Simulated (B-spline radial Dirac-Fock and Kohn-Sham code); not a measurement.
Neutral einsteinium. The calculation used Dirac partial waves in the static Dirac–Fock field with Furness–McCarthy exchange, no polarisation or absorption (a B-spline radial atomic code).

Predict the main features of the following plot. Differential cross section for elastic electron scattering and the Sherman function against angle at 30.0 keV, 50.0 keV and 300 keV, computed at the marked angles.

At 30.0 keV the cross section is 747 bohr²/sr at 0°, 0.0019 at 90° and 0.0024 at 180°, with a minimum near 110°; among the marked angles the Sherman function is largest in size at 120° (−0.50), though it can peak far more sharply between them at a deep minimum; the integral is 2.15 bohr². At 50.0 keV the cross section is 871 bohr²/sr at 0°, 9.7 × 10⁻⁴ at 90° and 8.0 × 10⁻⁴ at 180°, without a marked minimum on this grid; among the marked angles the Sherman function is largest in size at 120° (−0.53); the integral is 1.60 bohr². At 300 keV the cross section is 2150 bohr²/sr at 0°, 7.2 × 10⁻⁵ at 90° and 1.5 × 10⁻⁵ at 180°, without a marked minimum on this grid; among the marked angles the Sherman function is largest in size at 140° (−0.63); the integral is 0.627 bohr².

The result:

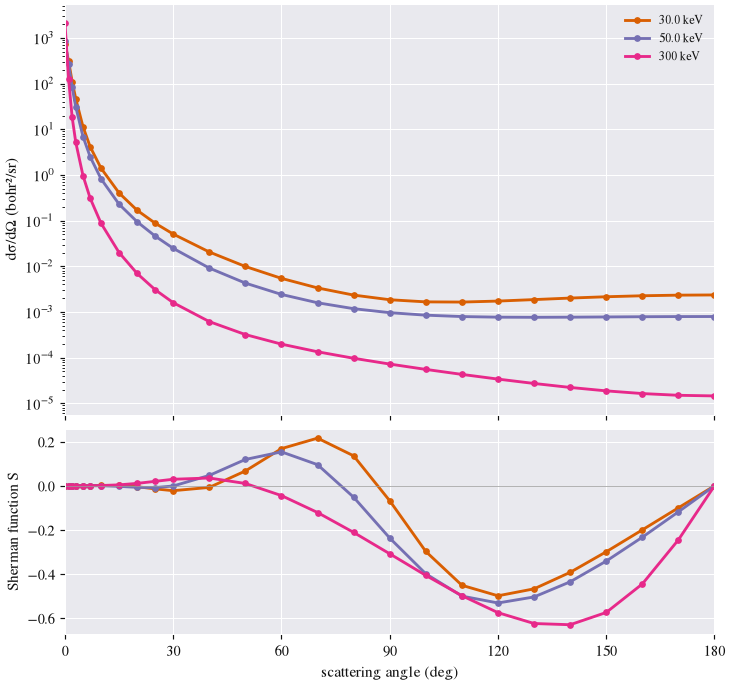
